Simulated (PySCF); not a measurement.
# C3H8BN: core binding energies at several levels of theory

How much do the core binding energies of C3H8BN (`C=CBNC`) depend on the level of theory, and what does each level cost?

Computed with PySCF 2.14.0, with density-fitted response routines of our own, on a single molecule in the gas phase. Atoms count from 0, in the outputs and in this text.

### 1 The molecule as given

13 atoms, charge 0, multiplicity 1; geometry from: GFN2-xTB. The atoms were then displaced at random by about 0.01 Å, so the start is not that level's minimum.

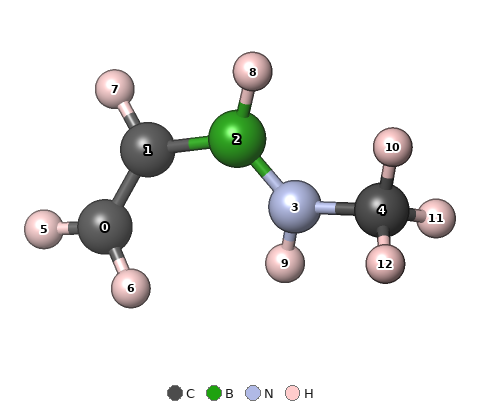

As it starts; carbon dark grey, boron green, nitrogen light blue, hydrogen pink, atoms numbered.

### 2 Relaxing the molecule at PBE0-D3(BJ)/def2-SVP

Job settings and geometry (Å):

```
{"job": {"xc": "PBE0", "basis": "def2-SVP", "d3": "d3bj", "grid": 1, "shake": 0.01, "kind": "geom"}, "charge": 0, "multiplicity": 1}
C      2.317190    -0.519760    -0.368550
C      1.633160     0.493160     0.213950
B      0.089360     0.793050     0.061970
N     -0.735980    -0.234480    -0.194060
C     -2.202410    -0.171850    -0.372010
H      3.356250    -0.641160    -0.260360
H      1.811380    -1.202360    -1.022680
H      2.239360     1.181550     0.824820
H     -0.314630     1.890240     0.206020
H     -0.424200    -1.184120    -0.268210
H     -2.531350     0.865750    -0.251620
H     -2.709610    -0.768670     0.397920
H     -2.522690    -0.518210    -1.360440
```

Started as:

```bash
$ OMP_NUM_THREADS=1 python probes_run.py task.json out
```

This one command runs all jobs of the session in turn.

Output:

```text
step   0  E = -198.35633780  max force = 0.066072
step   1  E = -198.36314558  max force = 0.008630
step   2  E = -198.36330622  max force = 0.003768
step   3  E = -198.36340473  max force = 0.002026
step   4  E = -198.36342864  max force = 0.000880
step   5  E = -198.36343974  max force = 0.000763
step   6  E = -198.36344140  max force = 0.000159
optimisation converged
```

Run time: 38 s. Hardware: 1 thread of Arm Neoverse N1, shared host; peak memory 0.44 GiB.

Along the way:

| step | energy from step 0 (eV) | largest force component (eV/Å) |
| --- | --- | --- |
| 0 | 0.0000 | 3.3976 |
| 1 | -0.1852 | 0.4438 |
| 2 | -0.1896 | 0.1938 |
| 3 | -0.1923 | 0.1042 |
| 4 | -0.1930 | 0.0453 |
| 5 | -0.1933 | 0.0392 |
| 6 | -0.1933 | 0.0082 |

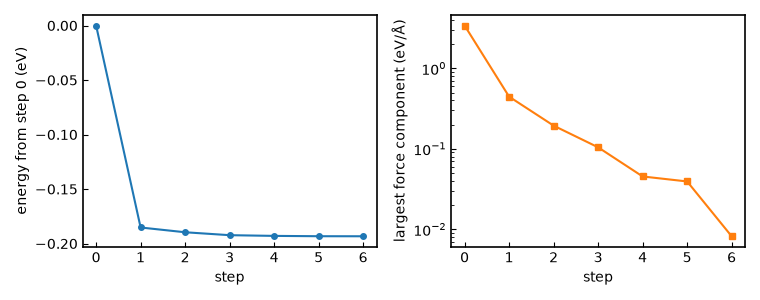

Energy and force, step by step.

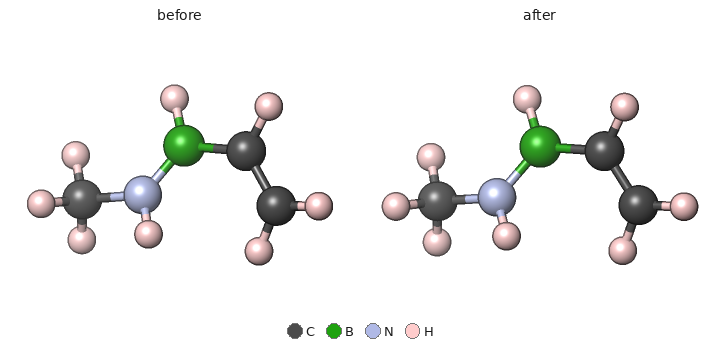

Before and after, at one scale.

Distances of close pairs at the start and the end, largest changes first:

| bond | before (Å) | after (Å) | change (Å) |
| --- | --- | --- | --- |
| B2–N3 | 1.343 | 1.393 | +0.051 |
| C0–H5 | 1.052 | 1.096 | +0.044 |
| N3–C4 | 1.479 | 1.440 | -0.039 |
| B2–H8 | 1.178 | 1.214 | +0.036 |
| C0–H6 | 1.072 | 1.097 | +0.025 |
| C1–B2 | 1.580 | 1.565 | -0.015 |
| C0–C1 | 1.354 | 1.341 | -0.013 |
| N3–H9 | 1.002 | 1.015 | +0.013 |

The end geometry stands in the next job.

| at the end point | value |
| --- | --- |
| point group (found at 0.08 Å tolerance) | C1 |
| rotational constants (GHz, main isotopes) | 16.609, 2.447, 2.194 |
| dipole moment (D) | 1.81 |

### 3 Core-electron binding energies: SCAN, X2C

Job settings and geometry (Å):

```
{"job": {"kind": "xps"}, "charge": 0, "multiplicity": 1}
C      2.317985    -0.359346    -0.544552
C      1.644596     0.519189     0.211934
B      0.098211     0.748418     0.130207
N     -0.769324    -0.309406    -0.133730
C     -2.199617    -0.248667    -0.285460
H      3.405814    -0.477554    -0.491500
H      1.806810    -0.993045    -1.280018
H      2.233961     1.149784     0.891165
H     -0.384965     1.851190     0.286956
H     -0.379010    -1.243039    -0.217185
H     -2.533778     0.791324    -0.171403
H     -2.722343    -0.858455     0.471595
H     -2.525004    -0.601389    -1.279417
```

With the program's defaults for keys left out, this is: delta-SCF UKS SCAN, pcX-2 on the ionised atom, pcseg-1 elsewhere, spin-free X2C.

Output:

```text
ground state, core basis on atom 0 (C), 141 functions
  cycle   1  E = -198.63279652  |g| = 4.84e-01
  cycle   2  E = -198.59141512  |g| = 6.18e-01
  cycle   3  E = -198.69542781  |g| = 1.19e-01
  cycle   4  E = -198.69878536  |g| = 4.62e-02
  cycle   5  E = -198.69929219  |g| = 1.25e-02
  cycle   6  E = -198.69932201  |g| = 7.21e-03
  cycle   7  E = -198.69933515  |g| = 1.86e-03
  cycle   8  E = -198.69933562  |g| = 5.48e-04
  cycle   9  E = -198.69933647  |g| = 1.07e-04
  E(ground) = -198.71055944 Eh
hole in C 1s of atom 0
  cycle   1  E = -187.45684156  |g| = 1.50e+00
  cycle   2  E = -185.99266683  |g| = 2.05e+00
  cycle   3  E = -187.77726967  |g| = 6.93e-01
  cycle   4  E = -187.92691344  |g| = 4.74e-01
  cycle   5  E = -188.02864702  |g| = 1.36e-01
  cycle   6  E = -188.03818629  |g| = 3.88e-02
  cycle   7  E = -188.03896513  |g| = 1.15e-02
  cycle   8  E = -188.03904528  |g| = 6.56e-03
  cycle   9  E = -188.03907945  |g| = 2.80e-03
  cycle  10  E = -188.03909375  |g| = 1.31e-03
  cycle  11  E = -188.03909831  |g| = 8.06e-04
  cycle  12  E = -188.03909908  |g| = 3.00e-04
  E(ion) = -188.04960989 Eh   <S^2> = 0.7950   hole on atom = 1.000   binding energy = 290.099 eV
ground state, core basis on atom 1 (C), 141 functions
  cycle   1  E = -198.69889276  |g| = 6.26e-02
  cycle   2  E = -198.69797541  |g| = 6.55e-02
  cycle   3  E = -198.69872024  |g| = 3.85e-02
  cycle   4  E = -198.69913771  |g| = 4.08e-03
  cycle   5  E = -198.69914339  |g| = 6.14e-04
  cycle   6  E = -198.69914291  |g| = 3.52e-04
  E(ground) = -198.71043381 Eh
hole in C 1s of atom 1
  cycle   1  E = -187.47504576  |g| = 1.51e+00
  cycle   2  E = -185.76986652  |g| = 2.10e+00
  cycle   3  E = -187.74155652  |g| = 7.23e-01
  cycle   4  E = -187.96138721  |g| = 4.28e-01
  cycle   5  E = -188.03932221  |g| = 1.42e-01
  cycle   6  E = -188.04857566  |g| = 3.67e-02
  cycle   7  E = -188.04939483  |g| = 1.11e-02
  cycle   8  E = -188.04954369  |g| = 6.75e-03
  cycle   9  E = -188.04962765  |g| = 5.50e-03
  cycle  10  E = -188.04969261  |g| = 3.77e-03
  cycle  11  E = -188.04973804  |g| = 3.05e-03
  cycle  12  E = -188.04976257  |g| = 1.40e-03
  cycle  13  E = -188.04977060  |g| = 5.66e-04
  cycle  14  E = -188.04977218  |g| = 2.44e-04
  E(ion) = -188.05998661 Eh   <S^2> = 0.8330   hole on atom = 1.000   binding energy = 289.813 eV
ground state, core basis on atom 2 (B), 141 functions
  cycle   1  E = -198.69170285  |g| = 5.17e-02
  cycle   2  E = -198.69119996  |g| = 5.05e-02
  cycle   3  E = -198.69164873  |g| = 3.07e-02
  cycle   4  E = -198.69190625  |g| = 6.80e-03
  cycle   5  E = -198.69191738  |g| = 1.62e-03
  cycle   6  E = -198.69191830  |g| = 4.01e-04
  E(ground) = -198.70426801 Eh
hole in B 1s of atom 2
  cycle   1  E = -191.11022943  |g| = 1.17e+00
  cycle   2  E = -190.11627878  |g| = 1.69e+00
  cycle   3  E = -191.40225923  |g| = 4.50e-01
  cycle   4  E = -191.47578428  |g| = 2.96e-01
  cycle   5  E = -191.52048580  |g| = 8.29e-02
  cycle   6  E = -191.52393184  |g| = 3.38e-02
  cycle   7  E = -191.52448774  |g| = 2.37e-02
  cycle   8  E = -191.52491878  |g| = 1.28e-02
  cycle   9  E = -191.52515681  |g| = 7.54e-03
  cycle  10  E = -191.52535710  |g| = 4.98e-03
  cycle  11  E = -191.52542276  |g| = 3.28e-03
  cycle  12  E = -191.52545458  |g| = 2.10e-03
  cycle  13  E = -191.52547629  |g| = 1.64e-03
  cycle  14  E = -191.52549835  |g| = 1.13e-03
  cycle  15  E = -191.52550797  |g| = 5.90e-04
  cycle  16  E = -191.52550892  |g| = 4.15e-04
  E(ion) = -191.53748175 Eh   <S^2> = 0.8731   hole on atom = 1.000   binding energy = 195.018 eV
ground state, core basis on atom 3 (N), 141 functions
  cycle   1  E = -198.71115014  |g| = 7.22e-02
  cycle   2  E = -198.71114357  |g| = 1.20e-02
  cycle   3  E = -198.71110364  |g| = 1.71e-02
  cycle   4  E = -198.71117719  |g| = 3.54e-03
  cycle   5  E = -198.71117987  |g| = 3.87e-04
  E(ground) = -198.72024877 Eh
hole in N 1s of atom 3
  cycle   1  E = -183.12090166  |g| = 1.87e+00
  cycle   2  E = -182.34337830  |g| = 2.14e+00
  cycle   3  E = -183.74425130  |g| = 4.40e-01
  cycle   4  E = -183.76490243  |g| = 3.12e-01
  cycle   5  E = -183.82331396  |g| = 1.01e-01
  cycle   6  E = -183.82878381  |g| = 3.79e-02
  cycle   7  E = -183.82952946  |g| = 5.89e-03
  cycle   8  E = -183.82955058  |g| = 2.81e-03
  cycle   9  E = -183.82955527  |g| = 1.14e-03
  cycle  10  E = -183.82955577  |g| = 5.46e-04
  cycle  11  E = -183.82955697  |g| = 4.21e-04
  E(ion) = -183.83733657 Eh   <S^2> = 0.7658   hole on atom = 1.000   binding energy = 404.985 eV
ground state, core basis on atom 4 (C), 141 functions
  cycle   1  E = -198.69882001  |g| = 5.59e-02
  cycle   2  E = -198.69881215  |g| = 1.13e-02
  cycle   3  E = -198.69878697  |g| = 1.51e-02
  cycle   4  E = -198.69884032  |g| = 2.69e-03
  cycle   5  E = -198.69884244  |g| = 1.58e-04
  E(ground) = -198.70941316 Eh
hole in C 1s of atom 4
  cycle   1  E = -187.42542913  |g| = 1.50e+00
  cycle   2  E = -185.14941410  |g| = 2.40e+00
  cycle   3  E = -187.54118373  |g| = 8.74e-01
  cycle   4  E = -187.90889707  |g| = 4.06e-01
  cycle   5  E = -187.97062153  |g| = 1.34e-01
  cycle   6  E = -187.97703543  |g| = 5.01e-02
  cycle   7  E = -187.97820808  |g| = 2.01e-02
  cycle   8  E = -187.97838238  |g| = 1.06e-02
  cycle   9  E = -187.97845170  |g| = 2.37e-03
  cycle  10  E = -187.97845650  |g| = 1.33e-03
  cycle  11  E = -187.97845901  |g| = 4.24e-04
  E(ion) = -187.98742612 Eh   <S^2> = 0.7698   hole on atom = 1.000   binding energy = 291.760 eV
```

It took 48 s on 1 thread of Arm Neoverse N1, shared host; peak memory 0.5 GiB.

The holes in one table. −ε is the ground-state orbital energy:

| hole | stands for | environment | ΔSCF (eV) | −ε (eV) | ⟨S²⟩ |
| --- | --- | --- | --- | --- | --- |
| C1s on C0 | C0 | terminal =CH2 carbon | 290.10 | 273.6 | 0.795 |
| C1s on C1 | C1 | alkene CH | 289.81 | 273.1 | 0.833 |
| B1s on B2 | B2 | boron bonded to C, N, H | 195.02 (doubtful) | 179.4 | 0.873 |
| N1s on N3 | N3 | nitrogen bonded to C, B, H | 404.98 | 386.1 | 0.766 |
| C1s on C4 | C4 | methyl carbon bonded to N | 291.76 | 274.4 | 0.770 |

Doubtful: the ion did not converge, its hole moved, or its ⟨S²⟩ is well above 0.75. Rows just under that mark are hardly safer.

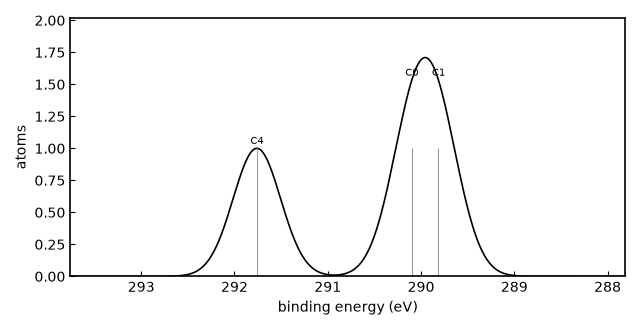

The C1s photoelectron lines, weighted by the number of atoms. Lines are broadened to a width of 0.60 eV (Gaussian).

### 4 X-ray photoelectron lines: B3LYP, X2C

The job, as its differences from that of step 3:

```diff
@@ -1,2 +1,2 @@
-{"job": {"kind": "xps"}, "charge": 0, "multiplicity": 1}
+{"job": {"kind": "xps", "xc": "B3LYP"}, "charge": 0, "multiplicity": 1}
 C      2.317985    -0.359346    -0.544552
```

Level: delta-SCF UKS B3LYP, pcX-2 on the ionised atom, pcseg-1 elsewhere, spin-free X2C.

Output:

```text
ground state, core basis on atom 0 (C), 141 functions
  cycle   1  E = -198.77993815  |g| = 3.97e-01
  cycle   2  E = -198.76865090  |g| = 4.57e-01
  cycle   3  E = -198.82358644  |g| = 7.44e-02
  cycle   4  E = -198.82467984  |g| = 3.34e-02
  cycle   5  E = -198.82493947  |g| = 7.77e-03
  cycle   6  E = -198.82495491  |g| = 2.94e-03
  cycle   7  E = -198.82495595  |g| = 8.23e-04
  cycle   8  E = -198.82495635  |g| = 1.12e-04
  E(ground) = -198.82519231 Eh
hole in C 1s of atom 0
  cycle   1  E = -187.58535582  |g| = 1.51e+00
  cycle   2  E = -186.52507894  |g| = 1.96e+00
  cycle   3  E = -188.00558013  |g| = 5.45e-01
  cycle   4  E = -188.06793324  |g| = 4.31e-01
  cycle   5  E = -188.15435971  |g| = 8.48e-02
  cycle   6  E = -188.15773983  |g| = 1.68e-02
  cycle   7  E = -188.15791378  |g| = 4.01e-03
  cycle   8  E = -188.15793387  |g| = 2.23e-03
  cycle   9  E = -188.15794167  |g| = 1.28e-03
  cycle  10  E = -188.15794593  |g| = 5.42e-04
  cycle  11  E = -188.15794647  |g| = 2.85e-04
  E(ion) = -188.15820012 Eh   <S^2> = 0.7720   hole on atom = 1.000   binding energy = 290.264 eV
ground state, core basis on atom 1 (C), 141 functions
  cycle   1  E = -198.82455089  |g| = 4.25e-02
  cycle   2  E = -198.82445709  |g| = 2.37e-02
  cycle   3  E = -198.82444837  |g| = 2.42e-02
  cycle   4  E = -198.82460004  |g| = 2.59e-03
  cycle   5  E = -198.82460132  |g| = 1.18e-04
  E(ground) = -198.82478773 Eh
hole in C 1s of atom 1
  cycle   1  E = -187.60465278  |g| = 1.51e+00
  cycle   2  E = -186.94153999  |g| = 1.82e+00
  cycle   3  E = -188.09459472  |g| = 4.06e-01
  cycle   4  E = -188.14040263  |g| = 2.47e-01
  cycle   5  E = -188.16855057  |g| = 5.08e-02
  cycle   6  E = -188.16946476  |g| = 2.31e-02
  cycle   7  E = -188.16976697  |g| = 4.33e-03
  cycle   8  E = -188.16980870  |g| = 2.61e-03
  cycle   9  E = -188.16983136  |g| = 1.47e-03
  cycle  10  E = -188.16984045  |g| = 7.07e-04
  cycle  11  E = -188.16984127  |g| = 2.61e-04
  E(ion) = -188.17005446 Eh   <S^2> = 0.7772   hole on atom = 1.000   binding energy = 289.930 eV
ground state, core basis on atom 2 (B), 141 functions
  cycle   1  E = -198.81933678  |g| = 3.28e-02
  cycle   2  E = -198.81934068  |g| = 1.10e-02
  cycle   3  E = -198.81933668  |g| = 1.17e-02
  cycle   4  E = -198.81936897  |g| = 2.67e-03
  cycle   5  E = -198.81937121  |g| = 3.11e-04
  E(ground) = -198.81966696 Eh
hole in B 1s of atom 2
  cycle   1  E = -191.22196552  |g| = 1.17e+00
  cycle   2  E = -190.49317624  |g| = 1.56e+00
  cycle   3  E = -191.55284924  |g| = 3.99e-01
  cycle   4  E = -191.61319615  |g| = 2.38e-01
  cycle   5  E = -191.63868562  |g| = 5.94e-02
  cycle   6  E = -191.64021925  |g| = 2.51e-02
  cycle   7  E = -191.64053491  |g| = 8.60e-03
  cycle   8  E = -191.64058813  |g| = 3.36e-03
  cycle   9  E = -191.64061708  |g| = 1.64e-03
  cycle  10  E = -191.64063143  |g| = 8.71e-04
  cycle  11  E = -191.64063403  |g| = 3.59e-04
  E(ion) = -191.64093582 Eh   <S^2> = 0.7742   hole on atom = 1.000   binding energy = 195.343 eV
ground state, core basis on atom 3 (N), 141 functions
  cycle   1  E = -198.83477035  |g| = 5.39e-02
  cycle   2  E = -198.83466557  |g| = 2.93e-02
  cycle   3  E = -198.83468513  |g| = 2.78e-02
  cycle   4  E = -198.83484740  |g| = 2.22e-03
  cycle   5  E = -198.83484847  |g| = 3.32e-04
  E(ground) = -198.83486823 Eh
hole in N 1s of atom 3
  cycle   1  E = -183.25380161  |g| = 1.88e+00
  cycle   2  E = -182.68875464  |g| = 2.05e+00
  cycle   3  E = -183.91541834  |g| = 3.20e-01
  cycle   4  E = -183.94067558  |g| = 1.59e-01
  cycle   5  E = -183.95403535  |g| = 5.26e-02
  cycle   6  E = -183.95533755  |g| = 1.68e-02
  cycle   7  E = -183.95548656  |g| = 1.95e-03
  cycle   8  E = -183.95548953  |g| = 7.27e-04
  cycle   9  E = -183.95548985  |g| = 3.64e-04
  E(ion) = -183.95550522 Eh   <S^2> = 0.7587   hole on atom = 1.000   binding energy = 404.888 eV
ground state, core basis on atom 4 (C), 141 functions
  cycle   1  E = -198.82419989  |g| = 4.49e-02
  cycle   2  E = -198.82411921  |g| = 2.84e-02
  cycle   3  E = -198.82420745  |g| = 1.93e-02
  cycle   4  E = -198.82428205  |g| = 3.83e-03
  cycle   5  E = -198.82428515  |g| = 2.29e-04
  E(ground) = -198.82422352 Eh
hole in C 1s of atom 4
  cycle   1  E = -187.55347384  |g| = 1.51e+00
  cycle   2  E = -186.53691779  |g| = 2.01e+00
  cycle   3  E = -188.00778620  |g| = 4.23e-01
  cycle   4  E = -188.06485531  |g| = 2.76e-01
  cycle   5  E = -188.09789420  |g| = 5.45e-02
  cycle   6  E = -188.09901371  |g| = 1.75e-02
  cycle   7  E = -188.09916517  |g| = 3.51e-03
  cycle   8  E = -188.09917220  |g| = 2.01e-03
  cycle   9  E = -188.09917490  |g| = 1.12e-03
  cycle  10  E = -188.09917597  |g| = 4.97e-04
  E(ion) = -188.09903380 Eh   <S^2> = 0.7600   hole on atom = 1.000   binding energy = 291.847 eV
```

Wall time 47 s (1 thread of Arm Neoverse N1, shared host); peak memory 0.54 GiB.

Binding energies by hole, beside the orbital energy of the ground state; the difference holds orbital relaxation and, for a density functional, its self-interaction error:

| hole | stands for | environment | ΔSCF (eV) | −ε (eV) | ⟨S²⟩ |
| --- | --- | --- | --- | --- | --- |
| C1s on C0 | C0 | terminal =CH2 carbon | 290.26 | 276.9 | 0.772 |
| C1s on C1 | C1 | alkene CH | 289.93 | 276.4 | 0.777 |
| B1s on B2 | B2 | boron bonded to C, N, H | 195.34 | 183.0 | 0.774 |
| N1s on N3 | N3 | nitrogen bonded to C, B, H | 404.89 | 389.8 | 0.759 |
| C1s on C4 | C4 | methyl carbon bonded to N | 291.85 | 277.8 | 0.760 |

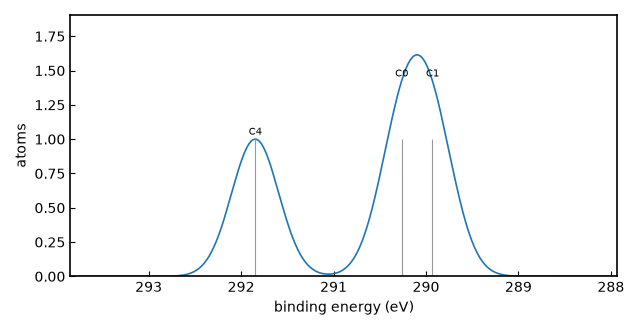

The C1s photoelectron lines, weighted by the number of atoms. Lines are broadened to a width of 0.60 eV (Gaussian).

[end of part 1 of 3]
